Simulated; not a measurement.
## Wannier-function calculation of TlCuS2

- system: TlCuS2 (4 atoms in the cell)
- method: maximally localised Wannier functions of PBE bands, plane waves, PAW, no spin polarisation

The structure was built on a prototype by a generator; it need not be a known phase. The geometry comes from this level: r2SCAN. It belongs to a series of runs on one base structure; here: anion p.

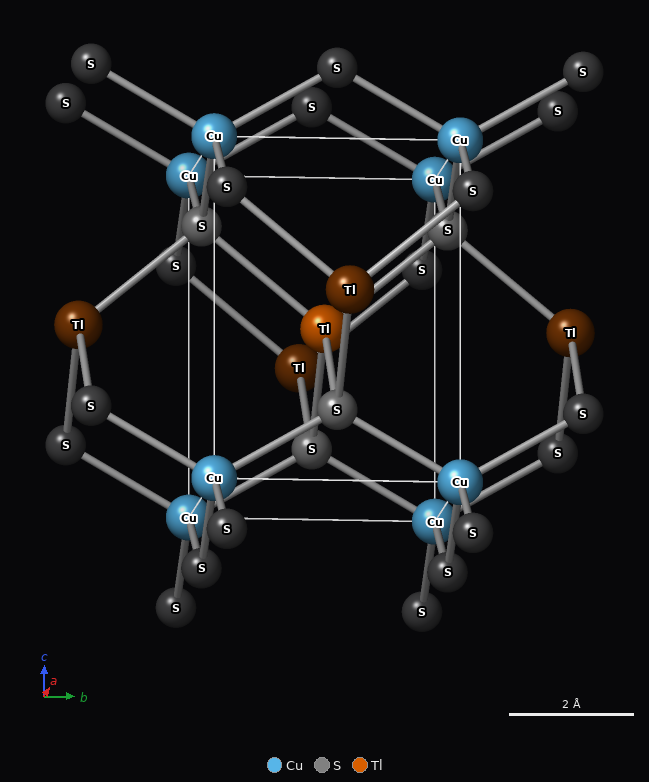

*The input geometry (ball-and-stick view of the cell of the calculation, seen at an oblique angle; neighbours outside the cell are drawn fainter). An atom can appear more than once, as a periodic image.*

Near neighbours in the periodic cell (some may lie outside the picture): Cu has 4 S at 2.31 Å; S has 2 Cu at 2.31 Å and 2 Tl at 2.59 Å; Tl has 4 S at 2.59 Å.

Input file:
```yaml
crystal:
  lattice:
    - [3.9952711696, 0.0, 0.0]
    - [0.0, 3.9952711696, 0.0]
    - [0.0, 0.0, 5.5958747072]
  atoms:
    - { symbol: Cu, position: [0.0, 0.0, 0.0] }
    - { symbol: S, position: [0.0, 0.5, 0.2058931488] }
    - { symbol: Tl, position: [0.5, 0.5, 0.5] }
    - { symbol: S, position: [0.5, 0.0, 0.7941068512] }
kpoints:
  mp_grid: { grid: [6, 6, 4] }
  band_path:
    path:
      - [[0.0, 0.0, 0.0], [8.159664771972e-51, 0.5, -1.312840938844e-33], [0.5, 0.5, -7.69800343564e-19], [0.0, 0.0, 0.0], [-1.050440566568e-35, -1.333518683452e-50, 0.5], [-1.050440566568e-35, 0.5, 0.5], [0.5, 0.5, 0.5], [-1.050440566568e-35, -1.333518683452e-50, 0.5]]
      - [[8.159664771972e-51, 0.5, -1.312840938844e-33], [-1.050440566568e-35, 0.5, 0.5]]
      - [[0.5, 0.5, -7.69800343564e-19], [0.5, 0.5, 0.5]]
    npoints: 10
hamiltonian:
  xc: pbe
scf:
  occupations: { method: fermi_dirac, width: 0.02 }
  n_extra_bands: 6
output:
  forces: false
  stress: false
  eigenvalues: true
  wannier:
    kmesh: [4, 4, 4]
    projections: [{ species: S, l: p, shell: 3 }]
    minimise: true
    write_hr: true
    conv_tol: 1.0e-08
    max_iter: 3000
```

File wannier.win:
```
! dft wannier90 interface
! projections by site (counted from 0) and shell: 1 3P, 3 3P
! states of the run's bands (counted from 1): combinations of 13-23
! their least projectability: 0.2384
num_bands = 6
num_wann  = 6
num_iter  = 2000
conv_tol = 1e-8
conv_window = 5
guiding_centres = true
write_hr = true

begin unit_cell_cart
Ang
             3.9952711696                      0.0                      0.0
                      0.0             3.9952711696                      0.0
                      0.0                      0.0             5.5958747072
end unit_cell_cart

begin atoms_frac
Cu                       0.0                      0.0                      0.0
S                        0.0                      0.5             0.2058931488
Tl                       0.5                      0.5                      0.5
S                        0.5                      0.0             0.7941068512
end atoms_frac

mp_grid = 4 4 4
```

Run as:
```bash
dft run input.yaml --threads 4 --pin off --max-ram 3686MiB --backend cpu --events-out ev --progress --plain --runs-dir out
```

Log:
```
scf.n_extra_bands = 6 over 22 filled bands (N_el = 44.0): the run solves 28 bands
Engine: dft, aarch64-unknown-linux-gnu
Pseudopotentials: kind: paw
Pseudopotential: Cu, paw, valence charge 19, recommended cutoff 420 eV (normal), Cu.paw
Pseudopotential: S, paw, valence charge 6, recommended cutoff 420 eV (normal), S.paw
Pseudopotential: Tl, paw, valence charge 13, recommended cutoff 420 eV (normal), Tl.paw
Functional definition: PBE
  parameter kappa = 0.804
  parameter beta = 0.06672455060314922
  exchange = pbe_x(kappa = kappa, mu = beta*pi^2/3)
  correlation = pbe_c(beta = beta)
Crystal: 4 atoms, lattice volume = 89.322 Å³
Basis set: ecut = 420 eV, 1739 PW (Γ)
Bands: 28, of which v1, the nominal top of the filled ones, is band 22 counted from 1 (21 counted from 0)
Symmetry: 8 space group operations
Space group: P-4m2 (ITA 115), of the structure as read, at distance tolerance 4.5e-5 Å
k-points: 30 of 144 (time reversal used)
Non-local potential: Cu, projectors of the file, l = 0: 3, l = 1: 2, l = 2: 3, l = 3: 1
Non-local potential: S, projectors of the file, l = 0: 2, l = 1: 2, l = 2: 2
Non-local potential: Tl, projectors of the file, l = 0: 2, l = 1: 2, l = 2: 2, l = 3: 1
PAW form: soft (Blöchl's): semilocal exchange-correlation on the pseudo side does not see the compensation charge
PAW one-centre angular grid: Cu, 590 points (default); XC on 64 Gauss nodes
PAW one-centre angular grid: S, 110 points (default); XC on 64 Gauss nodes
PAW one-centre angular grid: Tl, 590 points (default); XC on 64 Gauss nodes
Initial density: superposition of atomic densities (neutral atoms: chi_scale 0, normalization atom), corrected by the library's trained network
Initial wavefunctions: pseudopotential atomic-orbital guess
Functional: x = pbe(κ = 0.804, μ = 0.2195149727645171), c = pbe(β = 0.06672455060314922)
SCF iter   1: F=—  HF=-19874.321066 eV  |F-HF|=—  |Δ(HF+E_count)|=         —  Δρ=1.08e-3  dr2=7.17e-4  ethr=1.77e-3  ⟨swp⟩=6.2  Hψ=3869  notcnv=0
preconditioner: auto → Resta (q_TF=auto, 2.425 Å⁻¹)  ε∞=5.7  [insulator: Δε(μ)=0.074 eV  Ē_g=10.895 eV  σ=0.020 eV  W_gap=0.72  n_scr=20 (ndim 8)  ℏωp=23.6 eV  f_vac=0.057  D(μ)=0.49/eV (n_scr^D=0)  ε∞_Penn≈5.7]
SCF iter   2: F=—  HF=-19874.322165 eV  |F-HF|=—  |Δ(HF+E_count)|=   1.10e-3  Δρ=7.75e-4  dr2=3.96e-4  ethr=1.63e-6  ⟨swp⟩=3.0  Hψ=1910  notcnv=0  defer=28
SCF iter   3: F=—  HF=-19874.322388 eV  |F-HF|=—  |Δ(HF+E_count)|=   2.22e-4  Δρ=1.08e-3  dr2=7.03e-4  ethr=9.00e-7  ⟨swp⟩=2.0  Hψ=1527  notcnv=0  defer=28
SCF iter   4: F=—  HF=-19874.322310 eV  |F-HF|=—  |Δ(HF+E_count)|=   7.74e-5  Δρ=1.02e-4  dr2=1.31e-5  ethr=9.00e-7  ⟨swp⟩=2.0  Hψ=1069  notcnv=0  defer=28
SCF iter   5: F=—  HF=-19874.322333 eV  |F-HF|=—  |Δ(HF+E_count)|=   2.28e-5  Δρ=5.27e-5  dr2=3.82e-6  ethr=2.99e-8  ⟨swp⟩=2.1  Hψ=1113  notcnv=0  defer=28
SCF iter   6: F=—  HF=-19874.322339 eV  |F-HF|=—  |Δ(HF+E_count)|=   6.26e-6  Δρ=1.56e-5  dr2=3.73e-7  ethr=8.68e-9  ⟨swp⟩=2.0  Hψ=1203  notcnv=0  defer=28
SCF iter   7: F=-19874.322340 eV  HF=-19874.322340 eV  |F-HF|=2.31e-8  |Δ(HF+E_count)|=   6.58e-7  Δρ=4.94e-6  dr2=2.63e-8  ethr=2.27e-10  ⟨swp⟩=6.8  Hψ=2839  notcnv=0
SCF 1 converged in 7 iterations: F = -19874.322340 eV  dr2 = 2.63e-8
  greatest PAW one-centre occupation: 1.000 electrons in one spin orbital (limit 2), on the Cu atom at site 0 (counted from 0), in its partial waves of l = 0
```

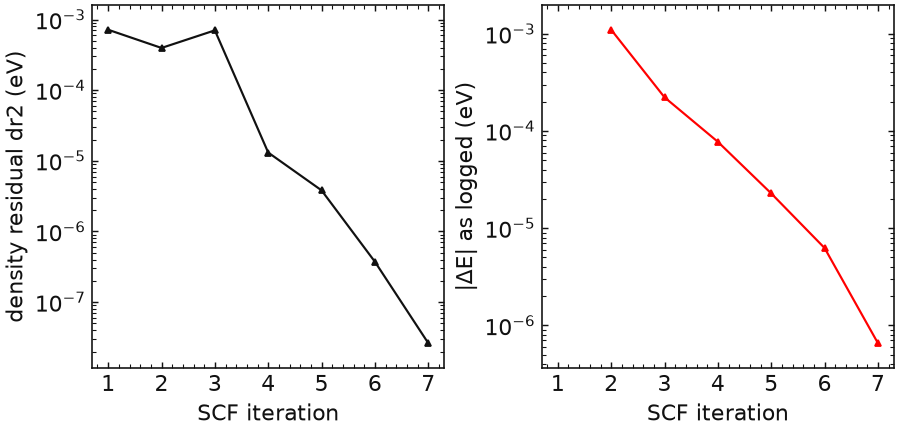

*Convergence of the self-consistent field: density residual dr2 and size of the energy change against the SCF iteration.*

The residual falls almost steadily, with no more than small rises.

```
NSCF: frozen V_eff on 93 k-points
NSCF: frozen V_eff on 21 k-points
the Wannier pass solved 21 of the 64 points of its mesh, and has the states at the others by symmetry: states obtained by the crystal's operations at points that were solved too leave a residual of 2.38e-13 eV (read by the count's bands and the next), within 8.33e-6 eV
NSCF: frozen V_eff on 21 k-points
the Wannier pass solved 21 of the 64 points of its mesh, and has the states at the others by symmetry: states obtained by the crystal's operations at points that were solved too leave a residual of 2.85e-13 eV (read by the count's bands and the next), within 8.33e-6 eV
SCF converged after 7 iterations
Free energy (F): -19874.322340 eV
Harris-Foulkes:  -19874.322340 eV  (|F-HF|=2.31e-8)
Internal energy: -19874.321655 eV  (E = F + TS)
E sigma→0 (E₀):  -19874.321998 eV
Entropy (-TS):   -0.000685 eV (-0.171 meV/atom)
Fermi energy:    7.754801 eV
--- Per-component energies (eV) ---
  E_band       = -531.351751
  E_kinetic    = 849.494985
  E_local      = -7282.566210  (includes V_loc(G=0)·N_el)
  E_nonlocal   = 770.531520
  E_hartree    = 3155.021753
  E_xc         = -511.281937
  E_vxc        = -428.729750  (∫ρ·V_xc dr)
  E_paw        = -13037.026613  (= ΣΔE_a)
  E_vpaw       = -750.122689  (= ΣTr[D̂ρ^β])
  E_aug_tail   = 0.000324  (compensation charges beyond the density's cutoff)
  E_ewald      = -3818.495476
  E_smearing   = -0.000685  (= −TS)
  E_closure    = 0.000000  (closes the sum)
  Σ components = -19874.322340   (vs F -19874.322340, Δ=0.00e0)
--- Band table (eV; the first three rows and the last of 30) ---
  k-point 0: bands = ["-104.0956", "-61.5204", "-61.5204", "-61.4171", "-6.2813", "-5.4988", "-3.8900", "-3.8900", "-3.7766", "-3.6457", "-3.3345", "1.0642", "3.8414", "3.8414", "4.1461", "5.0019", "5.0019", "5.5883", "5.6543", "7.1379", "7.7849", "7.7971", "7.7971", "10.4589", "11.2131", "12.7310", "12.7310", "13.2496"]
  k-point 1: bands = ["-104.0956", "-61.5204", "-61.5204", "-61.4171", "-6.1772", "-5.5567", "-3.8926", "-3.8926", "-3.7746", "-3.6456", "-3.4975", "1.2788", "3.8528", "3.8528", "4.0056", "5.1093", "5.1093", "5.6537", "5.7453", "6.6097", "7.5302", "7.5302", "8.5635", "10.5972", "11.4135", "12.4312", "13.1658", "13.1658"]
  k-point 2: bands = ["-104.0956", "-61.5204", "-61.5204", "-61.4171", "-6.0302", "-5.6566", "-3.8952", "-3.8952", "-3.7701", "-3.6548", "-3.6455", "1.4963", "3.8530", "3.8633", "3.8633", "5.2396", "5.2396", "5.6530", "6.0696", "6.1585", "7.2560", "7.2560", "9.2737", "10.5439", "11.6462", "11.9162", "13.7371", "13.7371"]
  k-point 29: bands = ["-104.0956", "-61.5205", "-61.5205", "-61.4171", "-5.6214", "-5.6214", "-3.7950", "-3.7005", "-3.6945", "-3.0773", "-3.0773", "0.9286", "2.5946", "2.8610", "3.8505", "4.0295", "4.0295", "5.7558", "5.7558", "5.7733", "6.2259", "6.3154", "9.6051", "12.0164", "12.0164", "14.2703", "14.2703", "14.3639"]
Wannier search: line search 1 of at most 3000: gauge-dependent spread (as the search counts it) 1.2236479 Å², largest recent change 2.7e-1 Å² and fall left 5.4e-4 Å² against conv_tol 1.0e-8 Å², 0 stops escaped
```

File wannier.spreads.toml:
```
omega_i_ang2 = 23.150151322983156
omega_d_ang2 = 0.08226715129451123
omega_od_ang2 = 0.7313643188599392
omega_total_ang2 = 23.963782793137607
least_projectability = 0.23839252731146307
b_vectors_match_mmn = true
n_iter = 18
converged = true
rejected_fitted_steps = 0

[[wannier]]
r = [-0.00000000002021542956513214, 1.9976355847653529, 1.0526486004450113]
spread = 2.810272352028239

[[wannier]]
r = [1.9976355847720557, 0.000000000015846808166696644, 4.543226106753247]
spread = 2.810272352083917

[[wannier]]
r = [-0.42271531480579166, 1.9976355849161247, 1.5343084507240536]
spread = 4.585809522157285

[[wannier]]
r = [1.9976355847417373, 0.42271531482678554, 4.061566256528985]
spread = 4.5858095221986375

[[wannier]]
r = [1.9976355848386615, -0.4227153148202796, 4.061566256510107]
spread = 4.585809522279359

[[wannier]]
r = [0.42271531482830954, 1.997635584860613, 1.534308450689367]
spread = 4.585809522390132

[[curvature_check]]
after_line_search = 8
omega_tilde_before_ang2 = 1.2225774337643287
krylov_steps = 30
lowest_ritz_value_ang2 = -0.8154581279151657
residual_ang2 = 3.074906731205098e-17
settled = true
first_negative_step = 3
curvature_along_ang2 = -0.8154581278775485
angle_rad = 0.9370418833790438
omega_tilde_after_ang2 = 0.8460918101413414
outcome = "escaped"

[[curvature_check]]
after_line_search = 18
omega_tilde_before_ang2 = 0.8136314701544505
krylov_steps = 19
lowest_ritz_value_ang2 = 0.8282326170526578
residual_ang2 = 3.659271419247307e-9
settled = true
outcome = "no-negative-curvature"
```

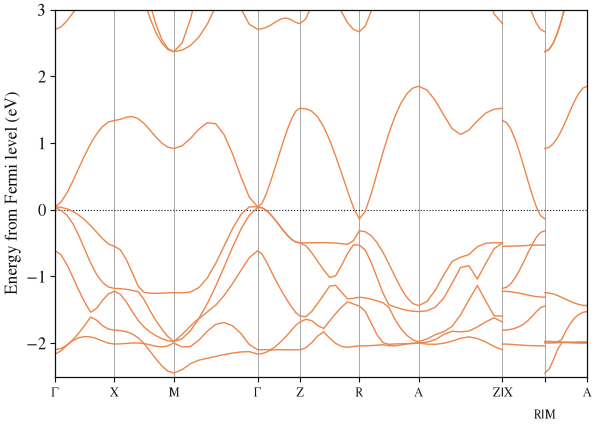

*Band structure along Γ–X–M–Γ–Z–R–A–Z|X–R|M–A, with energies from the Fermi level.*

Bands cross the Fermi level: a metal at this level of theory.

Summary:

- outcome: converged
- space group (tolerance 0.01 Å): P-4m2 (115)
- electrons treated: 44
- free energy: −19874.3223 eV
- total spread of the Wannier functions: 23.964 Å²
- Fermi energy: 7.755 eV
- band gap: none (metallic)
- hardware: 4 threads of Arm Neoverse V2, 24 GiB of memory available, shared host
- wall time: 5.4 s (CPU time 20 s)
- peak memory: 0.41 GiB

Notes:

Spin–orbit coupling is left out, which matters for Tl.
